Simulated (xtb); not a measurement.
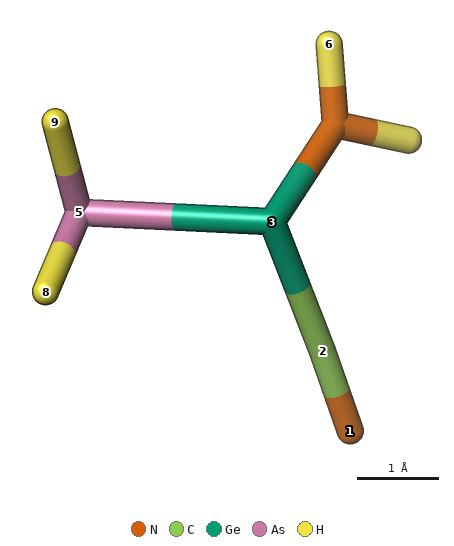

The input geometry (stick view, seen at a tilt; atoms are numbered from 1 in the order of the input). Sticks mark near contacts. Bond lengths as drawn: As–Ge 2.51 Å, As–H 1.50 to 1.51 Å, C–Ge 1.98 Å, C–N 1.15 Å, Ge–N 1.85 Å and H–N 1.01 Å.

**Molecular dynamics of CH$_{4}$AsGeN$_{2}$**

- system: CH$_{4}$AsGeN$_{2}$, multiplicity 2, SMILES N#[C][Ge]([NH2])[AsH2]
- method: GFN2-xTB (xtb 6.7.1)

The geometry was optimised with GFN2-xTB.

Input file (start.xyz)
```
9

N      0.80200    -2.94607     0.18808
C      0.75488    -1.80287     0.08443
Ge     0.78358     0.17360     0.02220
N     -0.03904     0.28600    -1.62628
As    -1.16035     0.70779     1.52405
H     -0.19566     1.19131    -2.04522
H      0.17072    -0.38159    -2.35387
H     -0.27925     0.59257     2.73600
H     -0.83687     2.17925     1.47062
```

File xtb.inp
```
$chrg 0
$spin 1
$md
   temp=200
   time=0.2
   step=1
   dump=20
   hmass=1
   shake=0
   nvt=false
$end
```

Launched with:
```bash
xtb start.xyz --md --gfn 2 -I xtb.inp > out.txt
```

What the program printed
```
* xtb version 6.7.1
   ID    Z sym.   atoms
    1    7 N      1, 4
    2    6 C      2
    3   32 Ge     3
    4   33 As     5
    5    1 H      6-9

           -------------------------------------------------
          |                Calculation Setup                |
           -------------------------------------------------

          program call               : xtb start.xyz --md --gfn 2 -I xtb.inp
          coordinate file            : start.xyz
          omp threads                :                     1

           -------------------------------------------------
          |                 G F N 2 - x T B                 |
           -------------------------------------------------

      * Hamiltonian:
        H0-scaling (s, p, d)           1.850000    2.230000    2.230000
        zeta-weighting                 0.500000
      * Dispersion:
        s8                             2.700000
        a1                             0.520000
        a2                             5.000000
        s9                             5.000000
      * Repulsion:
        kExp                           1.500000    1.000000
        rExp                           1.000000
      * Coulomb:
        alpha                          2.000000
        third order                    shell-resolved
        anisotropic                    true
        a3                             3.000000
        a5                             4.000000
        cn-shift                       1.200000
        cn-exp                         4.000000
        max-rad                        5.000000

          ...................................................
          :                      SETUP                      :
          :.................................................:
          :  # basis functions                  36          :
          :  # atomic orbitals                  34          :
          :  # shells                           16          :
          :  # electrons                        27          :
          :  max. iterations                   250          :
          :  Hamiltonian                  GFN2-xTB          :
          :  restarted?                      false          :
          :  GBSA solvation                  false          :
          :  PC potential                    false          :
          :  electronic temp.          300.0000000     K    :
          :  accuracy                    1.0000000          :
          :  -> integral cutoff          0.2500000E+02      :
          :  -> integral neglect         0.1000000E-07      :
          :  -> SCF convergence          0.1000000E-05 Eh   :
          :  -> wf. convergence          0.1000000E-03 e    :
          :  Broyden damping             0.4000000          :
          :  net charge                          0          :
          :  unpaired electrons                  1          :
          ...................................................

 iter      E             dE          RMSdq      gap      omega  full diag
   1    -13.2668845 -0.132669E+02  0.106E+01    2.96       0.0  T
   2    -12.4166871  0.850197E+00  0.219E+01    1.05       1.0  T
   3    -14.1167454 -0.170006E+01  0.982E+00    2.79       1.0  T
   4    -14.3095052 -0.192760E+00  0.630E+00    3.13       1.0  T
   5    -14.4051019 -0.955967E-01  0.213E+00    3.24       1.0  T
   6    -14.4130016 -0.789973E-02  0.184E+00    3.33       1.0  T
   7    -14.4170352 -0.403362E-02  0.128E+00    3.31       1.0  T
   8    -14.4182626 -0.122741E-02  0.859E-01    3.29       1.0  T
   9    -14.4193052 -0.104252E-02  0.179E-01    3.29       1.0  T
  10    -14.4193068 -0.165085E-05  0.146E-01    3.28       1.0  T
  11    -14.4193552 -0.484235E-04  0.287E-02    3.28       1.2  T
  12    -14.4193557 -0.433047E-06  0.175E-02    3.28       1.9  T
  13    -14.4193564 -0.737107E-06  0.434E-03    3.28       7.7  T
  14    -14.4193564 -0.255175E-07  0.210E-03    3.28      15.8  T
  15    -14.4193564 -0.127413E-07  0.333E-04    3.28     100.1  T
  16    -14.4193564 -0.468251E-09  0.108E-04    3.28     308.5  T

   *** convergence criteria satisfied after 16 iterations ***

         #    Occupation            Energy/Eh            Energy/eV
      -------------------------------------------------------------
         1        2.0000           -0.6380542             -17.3623
       ...           ...                  ...                  ...
         8        2.0000           -0.4630609             -12.6005
         9        2.0000           -0.4569870             -12.4352
        10        2.0000           -0.4412597             -12.0073
        11        2.0000           -0.4372662             -11.8986
        12        2.0000           -0.4121544             -11.2153
        13        2.0000           -0.3862444             -10.5102
        14        1.0000           -0.3395235              -9.2389 (HOMO)
        15                         -0.2190216              -5.9599 (LUMO)
        16                         -0.2135885              -5.8120
        17                         -0.1819147              -4.9502
        18                         -0.1406001              -3.8259
        19                         -0.1279775              -3.4824
       ...                                ...                  ...
        34                          1.0356993              28.1828
      -------------------------------------------------------------
                  HL-Gap            0.1205019 Eh            3.2790 eV
             Fermi-level           -0.3210783 Eh           -8.7370 eV

 SCC (total)                   0 d,  0 h,  0 min,  0.013 sec
 SCC setup                      ...        0 min,  0.000 sec (  1.157%)
 Dispersion                     ...        0 min,  0.000 sec (  0.420%)
 classical contributions        ...        0 min,  0.000 sec (  0.146%)
 integral evaluation            ...        0 min,  0.002 sec ( 14.096%)
 iterations                     ...        0 min,  0.008 sec ( 58.159%)
 molecular gradient             ...        0 min,  0.003 sec ( 24.714%)
 printout                       ...        0 min,  0.000 sec (  1.208%)

         :::::::::::::::::::::::::::::::::::::::::::::::::::::
         ::                     SUMMARY                     ::
         :::::::::::::::::::::::::::::::::::::::::::::::::::::
         :: total energy             -14.258870877988 Eh    ::
         :: gradient norm              0.000171615676 Eh/a0 ::
         :: HOMO-LUMO gap              3.279024369975 eV    ::
         ::.................................................::
         :: SCC energy               -14.419346610939 Eh    ::
         :: -> isotropic ES            0.008875021381 Eh    ::
         :: -> anisotropic ES          0.003321104544 Eh    ::
         :: -> anisotropic XC          0.017214258054 Eh    ::
         :: -> dispersion             -0.006682151754 Eh    ::
         :: repulsion energy           0.160475732951 Eh    ::
         :: add. restraining           0.000000000000 Eh    ::
         :: total charge              -0.000000000000 e     ::
         :::::::::::::::::::::::::::::::::::::::::::::::::::::

           -------------------------------------------------
          |                Property Printout                |
           -------------------------------------------------

    * Orbital Energies and Occupations

         #    Occupation            Energy/Eh            Energy/eV
      -------------------------------------------------------------
         1        2.0000           -0.6380542             -17.3623
         2        2.0000           -0.6212551             -16.9052
         3        2.0000           -0.6167713             -16.7832
         4        2.0000           -0.5912483             -16.0887
         5        2.0000           -0.5223676             -14.2143
         6        2.0000           -0.4838387             -13.1659
         7        2.0000           -0.4633487             -12.6084
         8        2.0000           -0.4630609             -12.6005
         9        2.0000           -0.4569870             -12.4352
        10        2.0000           -0.4412597             -12.0073
        11        2.0000           -0.4372662             -11.8986
        12        2.0000           -0.4121544             -11.2153
        13        2.0000           -0.3862444             -10.5102
        14        1.0000           -0.3395235              -9.2389 (HOMO)
        15                         -0.2190216              -5.9599 (LUMO)
        16                         -0.2135885              -5.8120
        17                         -0.1819147              -4.9502
        18                         -0.1406001              -3.8259
        19                         -0.1279775              -3.4824
        20                         -0.0727794              -1.9804
        21                         -0.0076794              -0.2090
        22                          0.0390030               1.0613
        23                          0.0745324               2.0281
        24                          0.0841133               2.2888
        25                          0.1522896               4.1440
       ...                                ...                  ...
        34                          1.0356993              28.1828
      -------------------------------------------------------------
                  HL-Gap            0.1205019 Eh            3.2790 eV
             Fermi-level           -0.3210783 Eh           -8.7370 eV

     #   Z          covCN         q      C6AA      α(0)
     1   7 N        0.911    -0.225    25.922     7.364
     2   6 C        1.796     0.008    30.989     8.997
     3  32 Ge       2.629     0.202   217.242    28.784
     4   7 N        2.551    -0.376    29.746     8.100
     5  33 As       2.854     0.119   210.875    26.615
     6   1 H        0.860     0.155     1.369     1.833
     7   1 H        0.860     0.167     1.289     1.779
     8   1 H        0.971    -0.024     3.499     2.923
     9   1 H        0.971    -0.026     3.542     2.941

 Mol. C6AA /au·bohr⁶  :       2612.483625
 Mol. C8AA /au·bohr⁸  :     135096.267909
 Mol. α(0) /au        :         89.334526

Wiberg/Mayer (AO) data.
largest (>0.10) Wiberg bond orders for each atom

 ---------------------------------------------------------------------------
     #   Z sym  total        # sym  WBO       # sym  WBO       # sym  WBO
 ---------------------------------------------------------------------------
     1   7 N    3.053 --     2 C    2.878
     2   6 C    3.831 --     1 N    2.878     3 Ge   0.841
     3  32 Ge   2.969 --     4 N    1.187     2 C    0.841     5 As   0.764
     4   7 N    3.261 --     3 Ge   1.187     6 H    0.953     7 H    0.947
                             5 As   0.119
     5  33 As   2.958 --     8 H    0.971     9 H    0.968     3 Ge   0.764
                             4 N    0.119
     6   1 H    0.976 --     4 N    0.953
     7   1 H    0.972 --     4 N    0.947
     8   1 H    0.999 --     5 As   0.971
     9   1 H    0.998 --     5 As   0.968
 ---------------------------------------------------------------------------

Topologies differ in total number of bonds
Writing topology from bond orders to xtbtopo.mol

molecular dipole:
                 x           y           z       tot (Debye)
 q only:       -0.213       1.341      -0.110
   full:       -0.010       1.854      -0.308       4.776
molecular quadrupole (traceless):
                xx          xy          yy          xz          yz          zz
 q only:        2.565       2.459      -7.692      -1.174       0.421       5.127
  q+dip:        0.963       3.913      -8.855      -0.099       0.276       7.893
   full:        1.288       2.987     -10.653      -0.841       0.117       9.365

           -------------------------------------------------
          | TOTAL ENERGY              -14.258870877988 Eh   |
          | GRADIENT NORM               0.000171615676 Eh/α |
          | HOMO-LUMO GAP               3.279024369975 eV   |
           -------------------------------------------------
           -------------------------------------------------
          |               Molecular Dynamics                |
           -------------------------------------------------
 trajectories on xtb.trj or xtb.trj.<n>

 MD time /ps        :    0.20
 dt /fs             :    1.00
 SCC accuracy       :    2.00
 temperature /K     :  200.00
 max steps          :   200
 block length (av.) :  5000
 dumpstep(trj) /fs  :   20.00    20
 dumpstep(coords)/fs: 1000.00  1000
 H atoms mass (amu) :     1
 # deg. of freedom  :    27
 SHAKE off
         time (ps)    <Epot>      Ekin   <T>   T     Etot       error
      0    0.00      0.00000   0.0399    0.    0.   -14.21897    0.0000
 average properties
 Epot               :  -14.170604585701264
 Epot (accurate SCC):  -14.241588701308435
 Ekin               :   1.5837126555734625E-002
 Etot               :  -14.154767459145530
 T                  :   370.44249960599865
 normal exit of md()

------------------------------------------------------------------------
------------------------------------------------------------------------
 total:
 *  cpu-time:     0 d,  0 h,  0 min,  1.677 sec
 * ratio c/w:     1.000 speedup
 SCF:
 *  cpu-time:     0 d,  0 h,  0 min,  0.013 sec
 * ratio c/w:     0.995 speedup
 MD:
 *  cpu-time:     0 d,  0 h,  0 min,  1.648 sec
 * ratio c/w:     1.000 speedup
```

Trajectory as extended XYZ (Å, eV, eV/Å), 10 frames, from step=0 to step=9
```
9
Properties=species:S:1:pos:R:3 step=0 time_fs=0.0 energy=-388.00364
N     0.8020   -2.9461    0.1881
C     0.7549   -1.8029    0.0844
Ge    0.7836    0.1736    0.0222
N    -0.0390    0.2860   -1.6263
As   -1.1603    0.7078    1.5240
H    -0.1957    1.1913   -2.0452
H     0.1707   -0.3816   -2.3539
H    -0.2792    0.5926    2.7360
H    -0.8369    2.1793    1.4706
9
Properties=species:S:1:pos:R:3 step=1 time_fs=20.0 energy=-387.56859
N     0.7925   -2.9976    0.2036
C     0.7853   -1.8312    0.1501
Ge    0.8284    0.1776   -0.0006
N    -0.0721    0.3290   -1.5866
As   -1.1800    0.7220    1.5129
H    -0.6359    1.1140   -1.6712
H    -0.3674   -0.4282   -2.2418
H    -0.2881    0.1930    2.7347
H    -1.1000    2.1100    2.1853
9
Properties=species:S:1:pos:R:3 step=2 time_fs=40.0 energy=-387.39204
N     0.7838   -2.9767    0.2254
C     0.7785   -1.8512    0.1647
Ge    0.8780    0.1811   -0.0160
N    -0.1719    0.3463   -1.5297
As   -1.2108    0.7245    1.5148
H    -0.6383    1.1068   -1.8317
H    -0.4194   -0.4956   -2.1601
H    -0.6352   -0.3364    2.6652
H    -0.3892    1.9728    2.0366
9
Properties=species:S:1:pos:R:3 step=3 time_fs=60.0 energy=-387.28246
N     0.7724   -2.9401    0.2681
C     0.7716   -1.7880    0.0814
Ge    0.9040    0.1790   -0.0237
N    -0.2703    0.2823   -1.4712
As   -1.2260    0.7285    1.5167
H    -0.1305    1.1107   -1.9055
H    -0.1945   -0.4425   -2.2928
H    -0.7887   -0.4667    2.5967
H    -0.0988    1.5340    2.3174
9
Properties=species:S:1:pos:R:3 step=4 time_fs=80.0 energy=-387.46425
N     0.7537   -2.8861    0.2996
C     0.7941   -1.7736    0.0227
Ge    0.8947    0.1700   -0.0233
N    -0.2202    0.2665   -1.5013
As   -1.2070    0.7336    1.5238
H    -0.4961    1.0130   -2.0176
H    -0.2531   -0.5645   -2.2169
H    -1.1077   -0.6711    2.2180
H    -0.8102    1.5155    2.8469
9
Properties=species:S:1:pos:R:3 step=5 time_fs=100.0 energy=-387.63708
N     0.7387   -2.9076    0.3151
C     0.8136   -1.8096    0.0318
Ge    0.8649    0.1893   -0.0222
N    -0.1159    0.2350   -1.5509
As   -1.1949    0.7374    1.5272
H    -0.7373    0.9631   -1.7678
H    -0.3565   -0.5851   -2.2042
H    -1.1488   -0.6617    1.9010
H    -0.6564    1.0707    2.9356
9
Properties=species:S:1:pos:R:3 step=6 time_fs=120.0 energy=-387.55930
N     0.7317   -2.9685    0.3054
C     0.8481   -1.8160    0.1072
Ge    0.8342    0.2095   -0.0166
N    -0.0980    0.2071   -1.5859
As   -1.1878    0.7382    1.5345
H    -0.4522    1.0852   -1.9819
H    -0.0980   -0.4824   -2.3617
H    -1.2484   -0.6291    1.5638
H     0.0361    0.6000    2.4172
9
Properties=species:S:1:pos:R:3 step=7 time_fs=140.0 energy=-387.74106
N     0.7568   -2.9387    0.2707
C     0.8496   -1.8128    0.2015
Ge    0.8001    0.2100   -0.0172
N    -0.1117    0.2018   -1.6778
As   -1.1561    0.7347    1.5421
H    -0.0309    1.1121   -2.2005
H     0.3288   -0.5137   -2.2459
H    -1.7379   -0.5880    1.4205
H    -0.3950    0.4121    2.7765
9
Properties=species:S:1:pos:R:3 step=8 time_fs=160.0 energy=-387.55816
N     0.8110   -2.8968    0.2577
C     0.7923   -1.7431    0.2140
Ge    0.7641    0.1964   -0.0174
N     0.0029    0.1706   -1.7189
As   -1.1302    0.7394    1.5538
H    -0.1027    1.1078   -2.2276
H     0.0811   -0.5777   -2.3472
H    -1.9169   -0.5969    1.2101
H    -0.9039    0.1349    2.8595
9
Properties=species:S:1:pos:R:3 step=9 time_fs=180.0 energy=-387.36183
N     0.8753   -2.8852    0.2780
C     0.7166   -1.7451    0.1441
Ge    0.7534    0.1862   -0.0234
N     0.0922    0.1507   -1.6905
As   -1.1434    0.7565    1.5744
H    -0.2365    1.0420   -2.2293
H    -0.0065   -0.6492   -2.1825
H    -1.8072   -0.4954    0.7019
H    -0.2661   -0.2226    2.2537
```

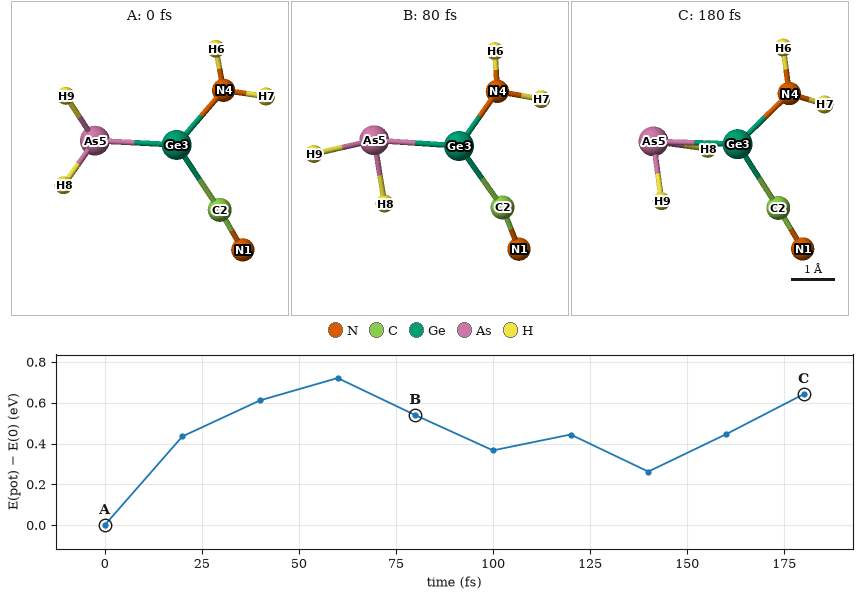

Frames of the molecular dynamics (ball-and-stick, seen on its broad side) above the curves, on which the letters mark them. The trajectory kept here has 10 frames over 180 fs. The potential energy ends 0.642 eV above its first value. After an unweighted best fit of the last frame on the first, the root-mean-square displacement is 1.12 Å, and H8 has moved furthest (2.12 Å).

Results in brief

```tsv
quantity	value
outcome	finished
trajectory	10 frames kept, 180 fs
electrons treated	27
potential energy (first step)	−14.258871 hartree
dispersion energy (first step)	−0.006682 hartree
basis functions (first step)	36
hardware	1 thread of Intel Xeon @ 2.70GHz, 189 GiB of memory available, shared host
wall time	1.8 s
peak memory	0.071 GiB
```

Settings chosen away from the usual ones: method = gfn2-xtb; task = md; geo = {"prev": "A"}; x = {"md_temperature": 200, "md_time": 0.2, "time_step": 1, "md_dump": 20, "hydrogen_mass": 1, "shake": 0, "nvt": "false"}. The record of the run, not the program, notes: no spin polarisation: high-spin states lie too high. So short a trajectory is not equilibrated.
